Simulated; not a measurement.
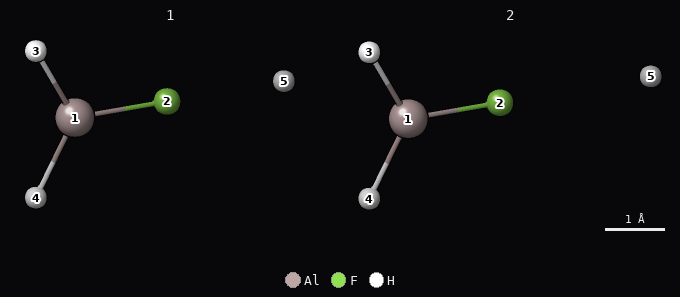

Two geometries of AlH$_{3}$F (multiplicity 2), drawn at one scale. One is the start of a relaxation, the other its converged end. Style: ball-and-stick. Shown from a free direction.

Computed with an electronic-structure code, UKS B3LYP/def2-SVP. (collinear spin; force threshold 0.03 eV/Å; at most 50 steps)

**Which geometry has the lower energy?**

Structure 2 is the relaxed one. The run was meant to prepare an end point of a later path (reaction) calculation, from a guessed geometry; whether the relaxed structure still is that end point isn't judged here. The largest move after the best rigid fit is that of H5, 0.49 Å. Largest moves by element: H 0.49 Å, F 0.13 Å, Al 0.12 Å. Some distances before and after: Al1–F2 1.681 → 1.670 Å. The energy falls by 4.70 kJ/mol in 5 geometry steps. Largest force component: 0.45 eV/Å at the start, 0.0025 eV/Å at the end. The run took 6.8 s on 1 thread of Intel(R) Xeon(R) Platinum 8488C (Sapphire Rapids), on a shared host, peak memory 0.13 GiB.
